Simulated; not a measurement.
Run report: CH$_{8}$N$_{2}$OSi, single-point calculation

CH$_{8}$N$_{2}$OSi, multiplicity 2, set up with UHF, ccsd_t/6-31G*.

The geometry comes from this level: PBE0-D4/def2-TZVP.

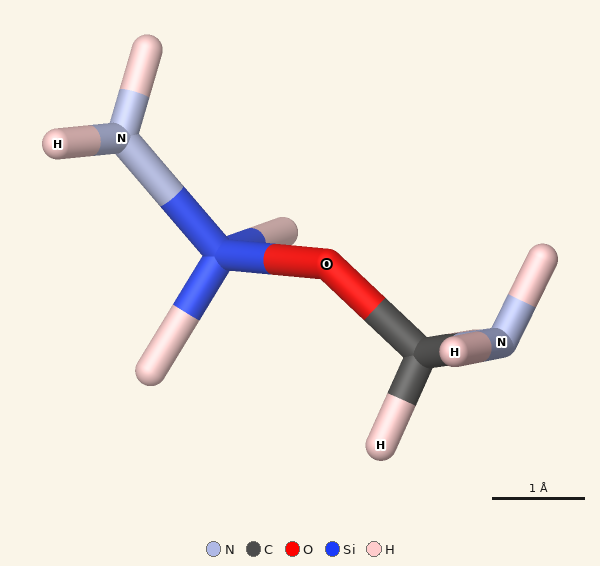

Fig. 1: The structure as given in the input (stick view, seen at a tilt).

### Input
```yaml
crystal:
  periodic: [false, false, false]
  atoms:
    - {symbol: N, position_ang: [-2.245236, -0.222558, 1.272388]}
    - {symbol: C, position_ang: [-1.046023, -0.771268, 0.743334]}
    - {symbol: O, position_ang: [-0.241244, 0.199556, 0.083742]}
    - {symbol: Si, position_ang: [1.208098, -0.138024, -0.624158]}
    - {symbol: N, position_ang: [1.930294, 1.234797, -1.325264]}
    - {symbol: H, position_ang: [-2.041121, 0.505100, 1.945496]}
    - {symbol: H, position_ang: [-2.808975, 0.184738, 0.537182]}
    - {symbol: H, position_ang: [-1.307811, -1.566054, 0.034988]}
    - {symbol: H, position_ang: [-0.473735, -1.218221, 1.564753]}
    - {symbol: H, position_ang: [2.134707, -0.667427, 0.412919]}
    - {symbol: H, position_ang: [0.993176, -1.144403, -1.699023]}
    - {symbol: H, position_ang: [2.345952, 1.947449, -0.748449]}
    - {symbol: H, position_ang: [1.572417, 1.621514, -2.183007]}
basis:
  gaussian: {orbitals: "6-31G*"}
magnetization: {spin_polarized: true, initial_magnetization: 1}
hamiltonian: {xc: {name: HF}}
correlation: {method: ccsd_t, electrons: all}
```

Hardware: 4 threads of Arm Neoverse V2, 23 GiB of memory available, shared host.

Command:
```bash
dft run in.yaml --threads 4 --pin off --events-out ev --progress --plain --max-ram 10444MiB
```

### Log
```
Error: a molecule whose nuclei and cores have a total charge of 50 cannot have a net charge of 0 together with 1 unpaired electrons
```

### What the run reported

- outcome: refused by the program

### Diagnosis

This input holds a deliberate fault: the charge and multiplicity don't fit the number of electrons. The program refused the input: “a molecule whose nuclei and cores have a total charge of 50 cannot have a net charge of 0 together with 1 unpaired electrons”

The run behind this (13 atoms in its input) lasted 0.05 s of wall time on 4 threads of Arm Neoverse V2. The machine was shared, and the program was a development build.
